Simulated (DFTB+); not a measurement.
Geometry relaxation of C2H4ClGaO

- system: C2H4ClGaO
- method: GFN1-xTB, R-SCC, dispersion built in (DFTB+ 25.1)

The geometry comes from this level: GFN2-xTB.

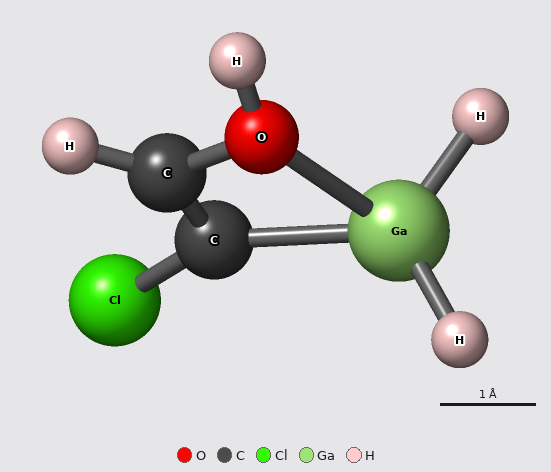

The structure as given in the input (ball-and-stick view, seen at a tilt). Sticks mark near contacts.

The input (dftb_in.hsd)
```
Geometry = xyzFormat {
  <<< "mol.xyz"
}
Driver = GeometryOptimisation {
  Optimiser = Rational {}
  MaxSteps = 200
  Convergence {
    GradElem = 0.01
  }
  AppendGeometries = Yes
}
Hamiltonian = xTB {
  Method = "GFN1-xTB"
  SCCTolerance = 1e-08
}
Analysis {
  PrintForces = Yes
}
Options {
  WriteResultsTag = Yes
}
ParserOptions {
  ParserVersion = 14
}
```

File mol.xyz
```
9

O     -0.309910     1.132080     0.465690
C      0.422230     0.047120     1.005900
C      0.593920    -0.934460     0.124580
Cl     1.530630    -2.309440     0.539820
Ga    -0.474490    -0.087700    -1.378740
H     -0.767960     1.617830     1.162940
H      0.781500     0.162840     2.020700
H     -2.006250    -0.367220    -1.450900
H      0.230320     0.738950    -2.489980
```

Run as:
```bash
dftb+ > dftb.out
```

The program's output
```
|  DFTB+ development version (commit: a23bfb2)

Reading input file 'dftb_in.hsd'
Parser version: 14

--------------------------------------------------------------------------------

Processed input in HSD format written to 'dftb_pin.hsd'

Starting initialization...
--------------------------------------------------------------------------------
OpenMP threads:              1
Chosen random seed:          2197590
Current stacksize:           unlimited
Mode:                        Geometry optimisation relaxation
Self consistent charges:     Yes
SCC-tolerance:                 0.100000E-07
Max. scc iterations:                    100
Shell resolved Hubbard:      Yes
Spin polarisation:           No
Nr. of up electrons:            14.000000
Nr. of down electrons:          14.000000
Periodic boundaries:         No
Electronic solver:           Relatively robust
Mixer:                       Broyden mixer
Mixing parameter:                  0.200000
Nr. of chrg. vec. in memory:            100
Max. SCC-cycles:                        100
Max. nr. of geometry steps:             200
tblite library version:      0.3.0
-> parametrization:          GFN1-xTB
-> repulsion:                Yes
-> dispersion:               Yes
-> halogen bonding:          Yes
-> electrostatics:           Yes
   -> isotropic:             Yes
   -> anisotropic:           No
   -> third-order:           Yes
Electronic temperature:              0.950045E-03 H      0.258520E-01 eV
Initial charges:             Set automatically (system chrg:   0.000E+00)
Included shells:             O:  s, p
                             C:  s, p
                            Cl:  s, p, d
                            Ga:  s, p, d
                             H:  s, s2
Extra options:
                             Mulliken analysis
                             Force calculation
Force type                   original

--------------------------------------------------------------------------------

***  Geometry step: 0

 iSCC Total electronic   Diff electronic      SCC error
    1   -0.16671126E+02    0.00000000E+00    0.11232869E+01
    2   -0.16712277E+02   -0.16671126E+02    0.80629081E+00
    3   -0.16724510E+02   -0.41150997E-01    0.42227885E+00
    4   -0.16736874E+02   -0.12232249E-01    0.13510375E+00
    5   -0.16736997E+02   -0.12364758E-01    0.54850630E-01
    6   -0.16737561E+02   -0.12250939E-03    0.13535392E-01
    7   -0.16737557E+02   -0.56448121E-03    0.91214734E-02
    8   -0.16737576E+02    0.47033546E-05    0.23248293E-02
    9   -0.16737577E+02   -0.19717811E-04    0.63829823E-03
   10   -0.16737577E+02   -0.78240780E-06    0.14997568E-03
   11   -0.16737577E+02   -0.48473137E-07    0.11032128E-03
   12   -0.16737577E+02   -0.40821746E-08    0.40340925E-04
   13   -0.16737577E+02   -0.29776572E-08    0.13039176E-04
   14   -0.16737577E+02   -0.21689672E-09    0.44807394E-06
   15   -0.16737577E+02   -0.24563462E-10    0.46139862E-07
   16   -0.16737577E+02   -0.42632564E-13    0.47250087E-07
   17   -0.16737577E+02   -0.35527137E-14    0.13308386E-07
   18   -0.16737577E+02    0.00000000E+00    0.37692871E-09

Total Energy:                      -16.6229756762 H         -452.3342 eV
Extrapolated to 0K:                -16.6229756762 H         -452.3342 eV
Total Mermin free energy:          -16.6229756762 H         -452.3342 eV
Force related energy:              -16.6229756762 H         -452.3342 eV

total energy  -1.6622976E+01 H       energy change -1.6622976E+01 H
gradient norm  2.1107160E-02 H/a0    max. gradient  8.9186355E-03 H/a0
step length    0.0000000E+00 a0      max. step      0.0000000E+00 a0

Geometry converged

--------------------------------------------------------------------------------
--------------------------------------------------------------------------------
SCC                                    +       0.05 ( 77.5%)       0.76 ( 98.1%)
--------------------------------------------------------------------------------
Missing                                +       0.01 ( 22.5%)       0.01 (  1.9%)
Total                                  =       0.06 (100.0%)       0.77 (100.0%)
--------------------------------------------------------------------------------
```

File detailed.out
```
Fermi distribution function

Geometry optimization step: 0

********************************************************************************
 iSCC Total electronic   Diff electronic      SCC error
   18   -0.16737577E+02    0.00000000E+00    0.37692871E-09
********************************************************************************

 Total charge:    -0.00000000

 Atomic gross charges (e)
 Atom           Charge
    1      -0.47565161
    2       0.16334604
    3      -0.06228299
    4      -0.12267376
    5       0.34404175
    6       0.36592839
    7       0.01952324
    8      -0.12116914
    9      -0.11106193

Nr. of electrons (up):     28.00000000
Atom populations (up)
 Atom       Population
    1       6.47565161
    2       3.83665396
    3       4.06228299
    4       7.12267376
    5       2.65595825
    6       0.63407161
    7       0.98047676
    8       1.12116914
    9       1.11106193

l-shell populations (up)
 Atom Sh.   l       Population
    1   1   0       1.67757936
    1   2   1       4.79807225
    2   1   0       1.01662614
    2   2   1       2.82002782
    3   1   0       1.15031672
    3   2   1       2.91196627
    4   1   0       1.92847167
    4   2   1       5.19609691
    4   3   2      -0.00189483
    5   1   0       1.24120332
    5   2   1       1.25764127
    5   3   2       0.15711366
    6   1   0       0.60296547
    6   2   0       0.03110614
    7   1   0       0.97107988
    7   2   0       0.00939687
    8   1   0       1.11922186
    8   2   0       0.00194728
    9   1   0       1.10928383
    9   2   0       0.00177810

Orbital populations (up)
 Atom Sh.   l   m       Population  Label
    1   1   0   0       1.67757936  s
    1   2   1  -1       1.54392427  p_y
    1   2   1   0       1.57255245  p_z
    1   2   1   1       1.68159554  p_x
    2   1   0   0       1.01662614  s
    2   2   1  -1       0.86437728  p_y
    2   2   1   0       0.96145576  p_z
    2   2   1   1       0.99419478  p_x
    3   1   0   0       1.15031672  s
    3   2   1  -1       0.82617944  p_y
    3   2   1   0       1.14244529  p_z
    3   2   1   1       0.94334155  p_x
    4   1   0   0       1.92847167  s
    4   2   1  -1       1.53358551  p_y
    4   2   1   0       1.92656030  p_z
    4   2   1   1       1.73595110  p_x
    4   3   2  -2      -0.00181606  d_xy
    4   3   2  -1       0.00076714  d_yz
    4   3   2   0       0.00132531  d_z2
    4   3   2   1       0.00215316  d_xz
    4   3   2   2      -0.00432437  d_x2-y2
    5   1   0   0       1.24120332  s
    5   2   1  -1       0.31084159  p_y
    5   2   1   0       0.35955962  p_z
    5   2   1   1       0.58724007  p_x
    5   3   2  -2       0.02479518  d_xy
    5   3   2  -1       0.03065654  d_yz
    5   3   2   0       0.02978546  d_z2
    5   3   2   1       0.04547194  d_xz
    5   3   2   2       0.02640453  d_x2-y2
    6   1   0   0       0.60296547  s
    6   2   0   0       0.03110614  s2
    7   1   0   0       0.97107988  s
    7   2   0   0       0.00939687  s2
    8   1   0   0       1.11922186  s
    8   2   0   0       0.00194728  s2
    9   1   0   0       1.10928383  s
    9   2   0   0       0.00177810  s2

Fermi level:                        -0.3204919216 H           -8.7210 eV
Band energy:                       -16.1742924370 H         -440.1249 eV
TS:                                  0.0000000000 H            0.0000 eV
Band free energy (E-TS):           -16.1742924370 H         -440.1249 eV
Extrapolated E(0K):                -16.1742924370 H         -440.1249 eV
Input / Output electrons (q):     28.0000000000     28.0000000000

Energy H0:                         -16.7731386996 H         -456.4203 eV
Energy SCC:                          0.0355614997 H            0.9677 eV
Total Electronic energy:           -16.7375771999 H         -455.4526 eV
Repulsive energy:                    0.1176790913 H            3.2022 eV
Halogen correction energy:           0.0000000000 H            0.0000 eV
Total energy:                      -16.6229756762 H         -452.3342 eV
Extrapolated to 0:                 -16.6229756762 H         -452.3342 eV
Total Mermin free energy:          -16.6229756762 H         -452.3342 eV
Force related energy:              -16.6229756762 H         -452.3342 eV

Non-constrained calculation

SCC converged

Full geometry written in geo_end.{xyz|gen}

Total Forces
    1     -0.001049056934      0.003278081329      0.005427268248
    2      0.003069656761     -0.002216728491      0.002167367088
    3     -0.007858556781      0.008675747408     -0.008918635512
    4      0.004094855714     -0.006668285750      0.002317814032
    5     -0.001979340498     -0.004623305848     -0.006056590961
    6      0.000386109821     -0.000205042297     -0.002385429767
    7      0.000412238397      0.002137511097      0.003465737720
    8      0.002750187753      0.000045184359      0.001071680061
    9      0.000173905767     -0.000423161807      0.002910789091

Maximal derivative component:        0.891864E-02 au

Dipole moment:   -0.51503131    1.01580658    1.12674788 au
Dipole moment:   -1.30907913    2.58192300    2.86390767 Debye

Geometry converged
```

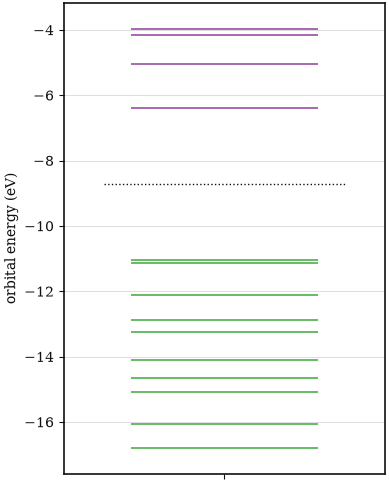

Orbital energies near the frontier; the dotted line parts filled from empty levels, and levels within 0.02 eV of each other stand side by side. Highest filled −11.06 eV, lowest empty −6.39 eV, 4.67 eV apart.

Results in brief

```json
{"quantity": "outcome", "value": "converged"}
{"quantity": "total energy", "value": "−16.622976 hartree"}
{"quantity": "basis functions", "value": "38"}
{"quantity": "largest force", "value": "0.757 eV/Å"}
{"quantity": "HOMO", "value": "−11.06 eV"}
{"quantity": "LUMO", "value": "−6.39 eV"}
{"quantity": "dipole moment", "value": "4.07 D"}
{"quantity": "hardware", "value": "1 thread of Intel Xeon @ 2.50GHz (Skylake/Cascade Lake), 189 GiB of memory available, shared host"}
{"quantity": "wall time", "value": "0.88 s"}
{"quantity": "peak memory", "value": "0.07 GiB"}
```

Notes

Settings noted for this run: gtol. These settings are looser than, or depart from, a standard set-up, so the numbers are not reference values for this system.
